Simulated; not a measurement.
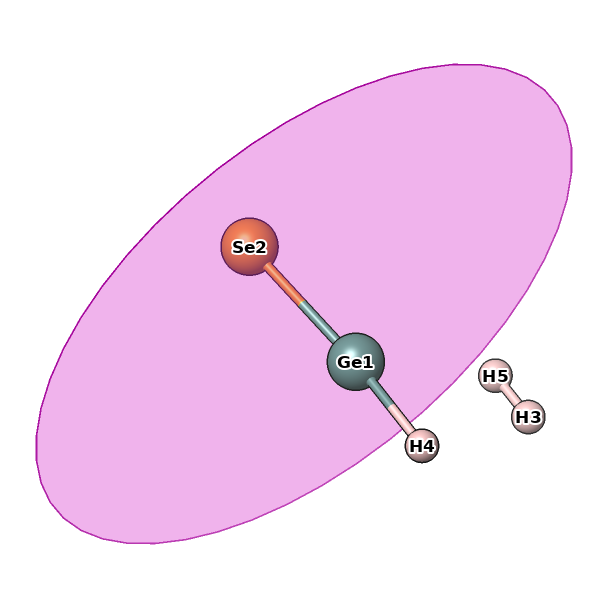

A disc through the centre of mass is drawn in. Distant atoms are faded towards the background colour. State: charge +1, singlet. Computed geometry: PBE0-D4/def2-TZVP optimisation. No frequency run is at hand to confirm it as a minimum.

**Is the plane of the disc a mirror plane of the structure?**

No. The point group is Cs, with 1 mirror plane, and this plane isn't one of its mirror planes.

The PBE0-D4/def2-TZVP run behind this (5 atoms in its input) took 59 s (wall time) on 2 threads of Arm Neoverse V1. The host was shared with other jobs. The program was a development build.
